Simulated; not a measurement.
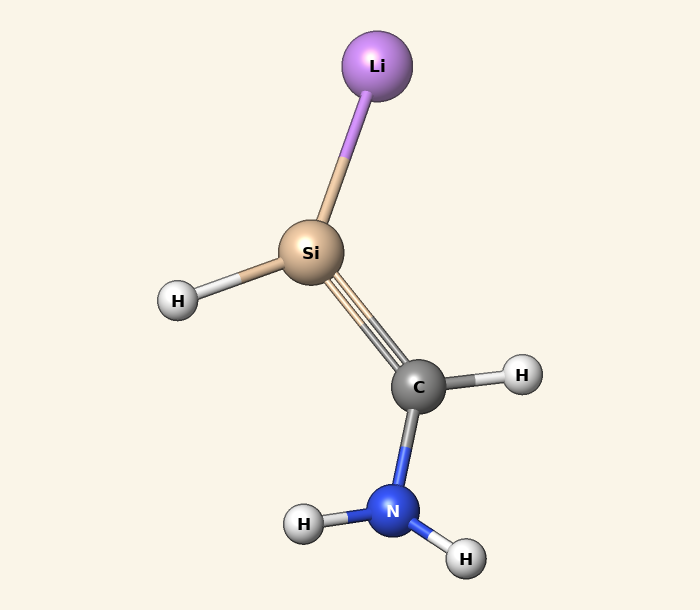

A ball-and-stick model of a molecule. Multiple sticks mark multiple bonds (one Kekulé form).

Computed geometry: PBE0-D4/def2-TZVP optimisation. No frequency run is at hand to confirm it as a minimum.

Description:

Formula CH4LiNSi. Its SMILES string is `[Li]/[SiH]=C/N`. Among its groups: Si–H bond. The point group is C1. Coordination, clear cases only: 1 Si trigonal planar; 1 C trigonal planar.

The parts below concern this one geometry. Atoms keep their numbers from picture to picture.

## Geometry

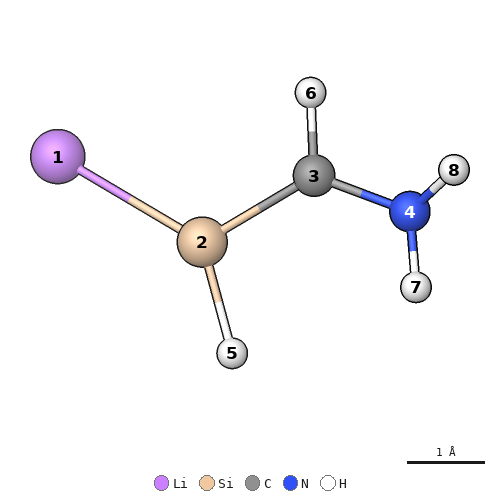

No frequency run is at hand to confirm it as a minimum.

List the bonds and their lengths.

```
   bond  length (Å)
Li1–Si2       2.373
 Si2–C3       1.769
 Si2–H5       1.512
  C3–N4       1.375
  C3–H6       1.090
  N4–H7       1.007
  N4–H8       1.007
```

## Electronic properties

No frequency run is at hand to confirm it as a minimum. Method: RKS PBE0-D4/def2-TZVPP.

What does the calculation give?

- HOMO energy (Kohn–Sham orbital): −3.94 eV
- LUMO energy (Kohn–Sham orbital): −1.22 eV
- HOMO–LUMO gap: 2.71 eV
- dispersion correction: −12.4 kJ/mol

## Dipole moment

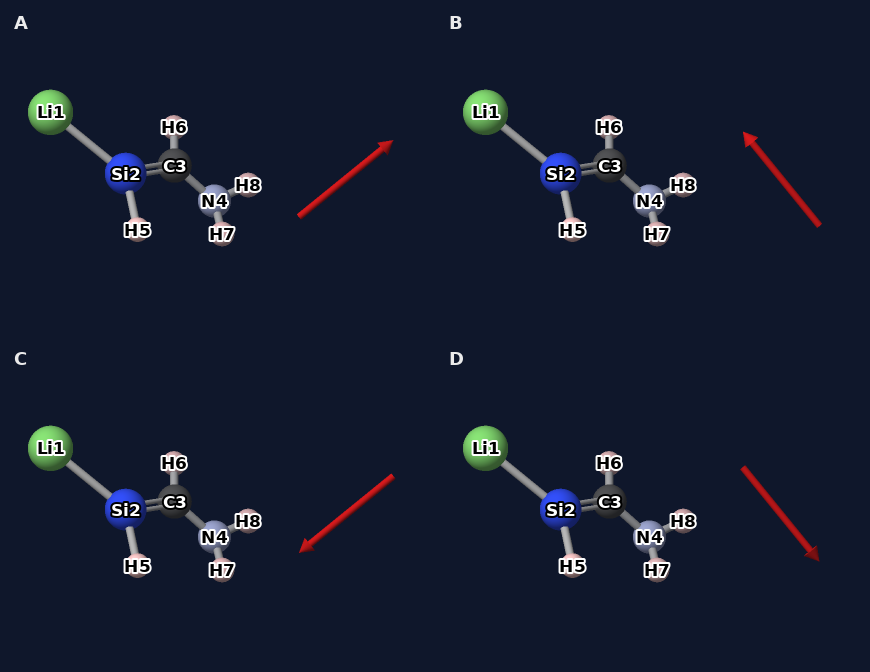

The same molecule four times, each with an arrow. No frequency run is at hand to confirm it as a minimum. Level of theory: RKS PBE0-D4/def2-TZVP.

Question: Which arrow points along the dipole moment, from the negative to the positive end?

Answer: B. The dipole moment is 5.14 D; it points from the side of H7 to the side of Li1 (the outermost atoms at the two ends).

## Charges

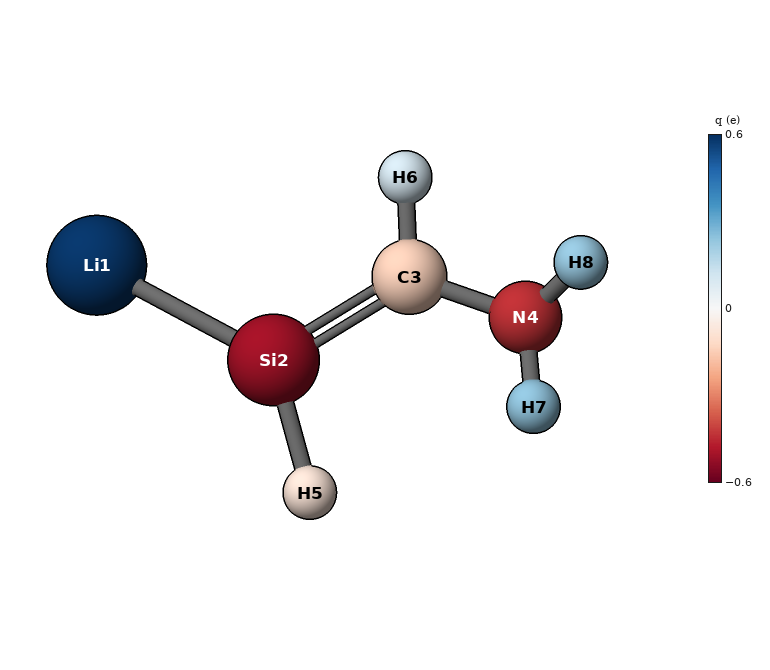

Atoms are coloured by their Mulliken charges. No frequency run is at hand to confirm it as a minimum. Method: RKS PBE0-D4/def2-TZVP.

Question: Which atom carries the highest charge (most positive or least negative)?

Answer: Li1 (0.58 e).

Question: And the lowest?

Answer: Si2 (−0.50 e).

List the Mulliken charges.

| atom | value (e) |
| --- | --- |
| Li1 | 0.58 |
| Si2 | −0.50 |
| C3 | −0.14 |
| N4 | −0.43 |
| H5 | −0.08 |
| H6 | 0.10 |
| H7 | 0.24 |
| H8 | 0.23 |

Mulliken values depend strongly on the basis set and can even reverse the polarity of a bond.

Wall time of the runs with 8 atoms in the input: PBE0-D4/def2-TZVPP, 2.5 s; PBE0-D4/def2-TZVP relaxation, 52 s. They ran on 2 threads of Arm Neoverse V1. Launch command: `dft run in.yaml --threads 2 --pin off --events-out ev --progress --plain --max-ram 4352MiB`. Each time covers all that its run computed. The hosts were shared, and the program was a development build.
